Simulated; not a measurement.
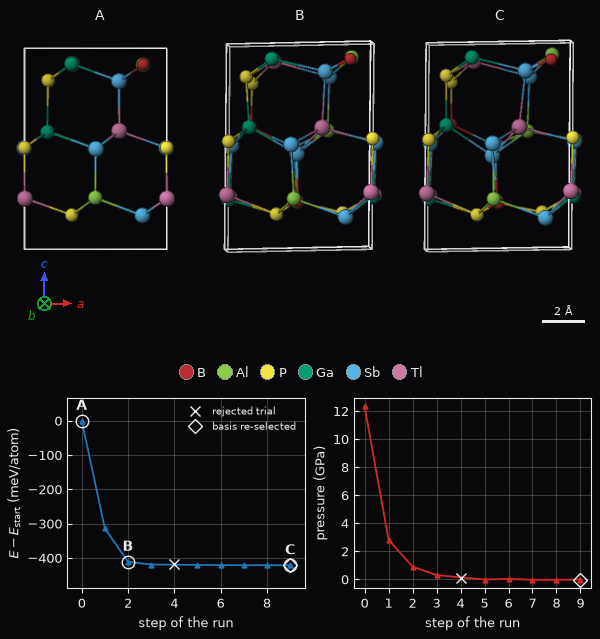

Frames of a relaxation of a crystal of AlTlGaBSb$_{2}$P$_{2}$ (a generated structure, set up in P1) (coarse preliminary run), marked on the history of the run. Style: ball-and-stick. Shown: the cell of the calculation (origin shifted), along the b axis.

Case: elements placed on the zinc blende lattice with unlike neighbours.

These are results of DFT PBEsol, scalar-relativistic, plane waves, PAW, not measurements. Set-up: plane-wave cutoff 420 eV; k-point mesh 2 × 2 × 2; occupations gaussian; smearing width 0.1 eV; mesh shifted by (0.5, 0.5, 0.5); no spin polarisation; cell and atoms relaxed; force threshold 0.04 eV/Å; at most 50 steps.

Describe the path.

The largest move relative to the cell is that of a Sb atom, 0.64 Å along [−3 1 −3]. By element the largest moves are Sb 0.64 Å, P 0.41 Å, Tl 0.34 Å, B 0.31 Å, Ga 0.30 Å, Al 0.30 Å. Cell: a 7.871 → 7.907 Å (+0.5 %), b 7.871 → 7.943 Å (+0.9 %), c 9.640 → 9.908 Å (+2.8 %), α 90.0° → 91.7°, β 90.0° → 88.4°, γ 120.0° → 118.0°. Volume +6.1 %. Among the contacts that change: B–P 2.380 → 1.987 Å, Sb–Tl 2.385 → 2.763 Å, Sb–Tl 2.423 → 2.789 Å, B–P 2.366 → 2.016 Å. Among the angles between lasting bonds that change: Sb–Ga–Sb 109.5° → 83.4°, Al–Sb–Tl 108.3° → 85.1°, Sb–Tl–Sb 109.9° → 133.0°. The space group stays P1 (No. 1). Over 7 accepted moves (9 points after the start) the energy falls by 421 meV per atom. Largest force component: 4.5 eV/Å at the start, 0.029 eV/Å at the end. The pressure goes from 12.34 to −0.01 GPa. The line search rejected the trial step at point 4 of the run. At 1 point the geometry stayed and the basis and grid were re-selected for the new cell (energy shift of 0.5 meV per atom at most each time). From step 0 to 2: a Sb atom moves most (0.38 Å), volume +5.5 %, energy −411 meV per atom. From step 2 to 9: Sb and Tl atoms move most (0.30 Å), volume +0.6 %, energy −10.3 meV per atom.

```tsv
step	E − E(0), meV/atom	largest force component, eV/Å	pressure, GPa	volume, Å³/atom	note
0	0.00	4.4976	12.34	21.551	
1	-313.77	1.4952	2.83	22.705	
2	-410.90	0.7148	0.91	22.731	
3	-418.80	0.1808	0.31	22.852	
4	-418.16	0.2079	0.11	22.870	rejected
5	-420.02	0.0523	-0.01	22.933	
6	-420.49	0.0544	0.03	22.893	
7	-420.66	0.0421	-0.02	22.879	
8	-420.72	0.0290	-0.02	22.876	
9	-421.25	0.0288	-0.01	22.876	same geometry, new basis
```

Timing: the PBEsol cell relaxation behind this (24 atoms in its input) took 38 s of wall time on 4 threads of AMD EPYC 9R45 (Zen 5), with a peak memory of 1.7 GiB. The command was `dft run input.yaml --threads 4 --pin off --max-ram 9216MiB --backend cpu --events-out ev --progress --plain --runs-dir out`. The host was shared, so the time is rough. The program was a development build.
